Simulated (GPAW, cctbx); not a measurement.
# Structure factors of BiRh by PBE, LDA and revPBE

BiRh in the hexagonal space group P6₃/mmc, with a = 3.473 Å and c = 8.118 Å. The same cell was run with PBE, LDA and revPBE in GPAW, and the bars show how far three structure factors of the conventional cell lie from those by PBE. The geometry is the one relaxed with PBE. Core electrons are frozen as in free atoms.

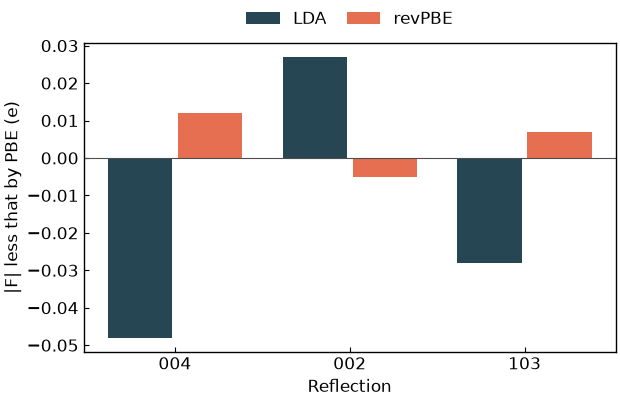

```
functional  F(004) (e)  F(002) (e)  F(103) (e)
       PBE     199.367      71.700      57.449
       LDA     199.319      71.727      57.421
    revPBE     199.379      71.695      57.456
```

The largest difference is −0.048 e, by LDA on 004. For comparison, bonding itself changes |F| of 004 by −0.430 e with PBE, so the choice of functional is a small correction to it.

Values given without a source come from calculations.

What the underlying runs cost (BiRh), on shared hosts:

| program | run | level | atoms | k-mesh | cutoff | hardware | runs | wall time |
| --- | --- | --- | --- | --- | --- | --- | --- | --- |
| GPAW | SCF and density | PBE | 4 | 8×8×3 | 450 eV | 4 MPI ranks of Arm Neoverse N1 | 1 | 29 s |
| cctbx | structure factors | – | – | – | – | 1 thread of Arm Neoverse N1 | 3 | 0.45 to 0.63 s each |
| GPAW | SCF and density | LDA | 4 | 8×8×3 | 450 eV | 4 MPI ranks of Arm Neoverse N1 | 1 | 33 s |
| GPAW | SCF and density | revPBE | 4 | 8×8×3 | 450 eV | 4 MPI ranks of Arm Neoverse N1 | 1 | 36 s |

Each time is that of one step. Some steps read the files of earlier runs, which need not all be listed here.
